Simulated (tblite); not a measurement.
**Geometry relaxation of C₃H₃FO₂**

System: C₃H₃FO₂.
Method: GFN2-xTB geometry optimisation, gas phase (tblite 0.8.0).

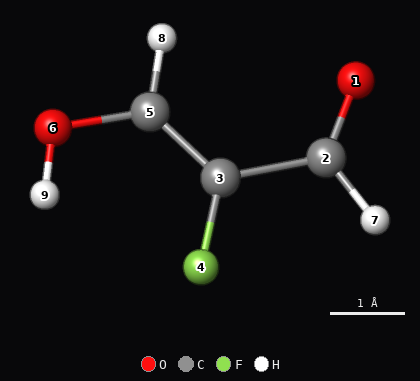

Fig. 1: The structure as given in the input (ball-and-stick view, seen at an oblique angle; atoms are numbered from 1 in the order of the input). Bond lengths as drawn: C–C 1.33 to 1.49 Å, C–F 1.34 Å, C–H 1.09 to 1.10 Å, C–O 1.21 to 1.37 Å and H–O 0.98 Å.

## Input file
```
{"job": {"xc": "GFN2-xTB", "basis": "xTB", "kind": "relax"}, "charge": 0, "multiplicity": 1}
O     -2.134200     0.870900     0.063100
C     -1.572000    -0.172400    -0.200800
C     -0.094600    -0.355300    -0.109800
F      0.353600    -1.572300    -0.438700
C      0.731000     0.622700     0.251900
O      2.090100     0.487800     0.322200
H     -2.115900    -1.077200    -0.506000
H      0.421800     1.631500     0.512500
H      2.333700    -0.429700     0.080300
```

The first line tells a small driver script what to run in tblite; the rest is the geometry in Å.

Machine: 1 CPU thread, shared host.

Run as:
```bash
OMP_NUM_THREADS=1 python <driver script> task.json out
```

## The program's output
```
step      E/eV     max force
  0    -564.96368    2.122
  1    -565.03647    0.950
  2    -565.04875    0.615
  3    -565.05327    0.231
  4    -565.05555    0.133
  5    -565.05724    0.126
  6    -565.05807    0.090
  7    -565.05861    0.059
  8    -565.05890    0.040
  9    -565.05899    0.035
 10    -565.05904    0.027
 11    -565.05908    0.016
 12    -565.05910    0.010
 13    -565.05911    0.010
 14    -565.05912    0.011
 15    -565.05913    0.007
 16    -565.05913    0.005
 17    -565.05913    0.004
 18    -565.05913    0.004
 19    -565.05913    0.004
 20    -565.05913    0.002
```

## Trajectory as extended XYZ (Å, eV, eV/Å), 12 frames, from step=0 to step=20
```
9
Properties=species:S:1:pos:R:3:forces:R:3 step=0 energy=-564.96368
O    -2.1342    0.8709    0.0631    0.3570  -0.7380  -0.2320
C    -1.5720   -0.1724   -0.2008    0.5710   0.6880   0.4130
C    -0.0946   -0.3553   -0.1098   -2.0340   0.5980  -0.0800
F     0.3536   -1.5723   -0.4387    0.3780  -0.6190  -0.1290
C     0.7310    0.6227    0.2519    2.0520   0.4240   0.2260
O     2.0901    0.4878    0.3222   -1.1130  -0.3340  -0.1450
H    -2.1159   -1.0772   -0.5060    0.0220  -0.0510  -0.0610
H     0.4218    1.6315    0.5125   -0.1920  -0.3900  -0.1010
H     2.3337   -0.4297    0.0803   -0.0410   0.4210   0.1090
9
Properties=species:S:1:pos:R:3:forces:R:3 step=1 energy=-565.03647
O    -2.1291    0.8603    0.0598   -0.3940   0.7220   0.1500
C    -1.5638   -0.1625   -0.1949    0.3810  -0.8440  -0.1090
C    -0.1237   -0.3468   -0.1109    0.3660   0.8330   0.2260
F     0.3590   -1.5812   -0.4405    0.0220   0.0960   0.0510
C     0.7603    0.6288    0.2551   -0.5700  -0.6920  -0.3150
O     2.0742    0.4830    0.3201    0.1170  -0.0890   0.0170
H    -2.1156   -1.0779   -0.5068    0.1830   0.1270   0.0170
H     0.4191    1.6259    0.5111   -0.0930  -0.2160  -0.0480
H     2.3331   -0.4237    0.0818   -0.0120   0.0640   0.0090
9
Properties=species:S:1:pos:R:3:forces:R:3 step=3 energy=-565.05327
O    -2.1315    0.8643    0.0601   -0.0680   0.0630   0.0000
C    -1.5614   -0.1675   -0.1935    0.0490   0.0020   0.0590
C    -0.1207   -0.3355   -0.1087   -0.1390  -0.1250  -0.0830
F     0.3594   -1.5776   -0.4389   -0.0180   0.1790   0.0690
C     0.7552    0.6206    0.2507    0.1600   0.1130   0.0050
O     2.0738    0.4811    0.3204   -0.0630  -0.0210   0.0120
H    -2.1112   -1.0757   -0.5067    0.1390   0.0260   0.0020
H     0.4167    1.6190    0.5095   -0.0890  -0.2070  -0.0510
H     2.3333   -0.4227    0.0819    0.0280  -0.0300  -0.0130
9
Properties=species:S:1:pos:R:3:forces:R:3 step=5 energy=-565.05724
O    -2.1339    0.8656    0.0595   -0.0800   0.0930   0.0280
C    -1.5607   -0.1653   -0.1897    0.0210  -0.0010  -0.0110
C    -0.1235   -0.3343   -0.1105    0.0050   0.0710   0.0140
F     0.3592   -1.5693   -0.4355    0.0200  -0.0580  -0.0050
C     0.7575    0.6198    0.2482   -0.0050  -0.0500  -0.0270
O     2.0725    0.4792    0.3211    0.0570  -0.0290   0.0040
H    -2.1032   -1.0742   -0.5065    0.0700  -0.0190   0.0050
H     0.4111    1.6084    0.5069   -0.1030   0.0160   0.0020
H     2.3347   -0.4239    0.0813    0.0160  -0.0220  -0.0090
9
Properties=species:S:1:pos:R:3:forces:R:3 step=7 energy=-565.05861
O    -2.1382    0.8687    0.0601   -0.0120  -0.0170   0.0070
C    -1.5608   -0.1617   -0.1879   -0.0210   0.0510  -0.0210
C    -0.1245   -0.3314   -0.1112    0.0390  -0.0180   0.0010
F     0.3597   -1.5678   -0.4339   -0.0230  -0.0500  -0.0130
C     0.7593    0.6182    0.2461    0.0060   0.0340   0.0200
O     2.0742    0.4769    0.3216    0.0210  -0.0070  -0.0020
H    -2.0953   -1.0743   -0.5062    0.0210  -0.0090   0.0100
H     0.4028    1.6034    0.5056   -0.0410   0.0360   0.0050
H     2.3364   -0.4259    0.0805    0.0100  -0.0200  -0.0070
9
Properties=species:S:1:pos:R:3:forces:R:3 step=9 energy=-565.05899
O    -2.1403    0.8694    0.0608    0.0060  -0.0210  -0.0010
C    -1.5609   -0.1592   -0.1885    0.0180   0.0010  -0.0080
C    -0.1233   -0.3312   -0.1113    0.0080  -0.0020  -0.0020
F     0.3585   -1.5697   -0.4340   -0.0350   0.0000  -0.0010
C     0.7602    0.6190    0.2464    0.0010   0.0090   0.0110
O     2.0756    0.4760    0.3217   -0.0030   0.0030  -0.0010
H    -2.0921   -1.0747   -0.5055    0.0090   0.0080   0.0060
H     0.3986    1.6039    0.5054    0.0000   0.0010  -0.0030
H     2.3372   -0.4274    0.0799   -0.0040   0.0030  -0.0010
9
Properties=species:S:1:pos:R:3:forces:R:3 step=10 energy=-565.05904
O    -2.1404    0.8690    0.0609    0.0040  -0.0070  -0.0010
C    -1.5604   -0.1589   -0.1890    0.0190  -0.0120  -0.0020
C    -0.1228   -0.3313   -0.1113   -0.0020   0.0080  -0.0020
F     0.3575   -1.5702   -0.4342   -0.0270   0.0050   0.0010
C     0.7602    0.6193    0.2468    0.0020  -0.0050   0.0030
O     2.0758    0.4760    0.3217   -0.0030   0.0050   0.0020
H    -2.0917   -1.0746   -0.5053    0.0090   0.0050   0.0020
H     0.3981    1.6043    0.5054    0.0050  -0.0060  -0.0030
H     2.3372   -0.4275    0.0798   -0.0060   0.0070   0.0000
9
Properties=species:S:1:pos:R:3:forces:R:3 step=12 energy=-565.05910
O    -2.1403    0.8682    0.0610    0.0000   0.0090   0.0010
C    -1.5593   -0.1589   -0.1894   -0.0020  -0.0050   0.0060
C    -0.1224   -0.3310   -0.1114   -0.0050   0.0050  -0.0020
F     0.3551   -1.5706   -0.4343   -0.0080  -0.0020  -0.0010
C     0.7605    0.6194    0.2472    0.0020  -0.0070  -0.0040
O     2.0759    0.4762    0.3218    0.0030   0.0050   0.0050
H    -2.0905   -1.0744   -0.5050    0.0060  -0.0070  -0.0050
H     0.3977    1.6043    0.5052    0.0060  -0.0040  -0.0010
H     2.3369   -0.4273    0.0796   -0.0040   0.0070   0.0000
9
Properties=species:S:1:pos:R:3:forces:R:3 step=14 energy=-565.05912
O    -2.1403    0.8683    0.0610   -0.0010   0.0030   0.0000
C    -1.5592   -0.1589   -0.1891   -0.0090   0.0060   0.0030
C    -0.1225   -0.3306   -0.1116    0.0010  -0.0040   0.0000
F     0.3537   -1.5707   -0.4343   -0.0010  -0.0050  -0.0020
C     0.7607    0.6192    0.2472    0.0010   0.0010  -0.0020
O     2.0761    0.4765    0.3221    0.0010   0.0020   0.0020
H    -2.0895   -1.0747   -0.5051    0.0020  -0.0060  -0.0020
H     0.3979    1.6039    0.5050    0.0040   0.0020   0.0010
H     2.3367   -0.4269    0.0796    0.0030   0.0020   0.0000
9
Properties=species:S:1:pos:R:3:forces:R:3 step=16 energy=-565.05913
O    -2.1404    0.8685    0.0611   -0.0030  -0.0020   0.0000
C    -1.5594   -0.1588   -0.1889   -0.0010   0.0020  -0.0010
C    -0.1225   -0.3307   -0.1117    0.0000  -0.0020   0.0010
F     0.3531   -1.5710   -0.4344   -0.0010  -0.0010  -0.0010
C     0.7608    0.6191    0.2471   -0.0010   0.0000  -0.0010
O     2.0762    0.4767    0.3224   -0.0020  -0.0010   0.0000
H    -2.0891   -1.0751   -0.5053    0.0000   0.0010   0.0000
H     0.3982    1.6039    0.5050    0.0020   0.0010   0.0000
H     2.3368   -0.4266    0.0796    0.0050   0.0010   0.0000
9
Properties=species:S:1:pos:R:3:forces:R:3 step=18 energy=-565.05913
O    -2.1406    0.8685    0.0611   -0.0020  -0.0010   0.0000
C    -1.5596   -0.1587   -0.1890    0.0020  -0.0030  -0.0010
C    -0.1226   -0.3308   -0.1116   -0.0020   0.0020   0.0010
F     0.3529   -1.5712   -0.4345   -0.0010   0.0020   0.0010
C     0.7607    0.6191    0.2470    0.0000  -0.0020   0.0000
O     2.0762    0.4767    0.3225    0.0000  -0.0010   0.0000
H    -2.0891   -1.0751   -0.5053   -0.0010   0.0020   0.0000
H     0.3984    1.6041    0.5050    0.0000  -0.0010  -0.0010
H     2.3371   -0.4265    0.0796    0.0030   0.0010   0.0000
9
Properties=species:S:1:pos:R:3:forces:R:3 step=20 energy=-565.05913
O    -2.1409    0.8684    0.0611   -0.0010   0.0000   0.0000
C    -1.5596   -0.1587   -0.1890    0.0000  -0.0020   0.0000
C    -0.1227   -0.3309   -0.1115    0.0000   0.0020  -0.0010
F     0.3526   -1.5712   -0.4346   -0.0010   0.0010   0.0010
C     0.7607    0.6190    0.2469    0.0010  -0.0010   0.0010
O     2.0761    0.4767    0.3225    0.0020   0.0000   0.0000
H    -2.0890   -1.0751   -0.5053   -0.0020   0.0000  -0.0010
H     0.3987    1.6040    0.5050   -0.0010  -0.0010  -0.0010
H     2.3377   -0.4263    0.0797    0.0010   0.0000   0.0000
```

## Key numbers

- outcome: converged
- total energy: −565.0591 eV
- peak memory: 0.18 GiB

Run time: the GFN2-xTB geometry optimisation behind this (9 atoms in its input) needed 0.08 s of wall time on one thread of Intel Xeon Platinum 8488C. The machine was shared with other jobs.
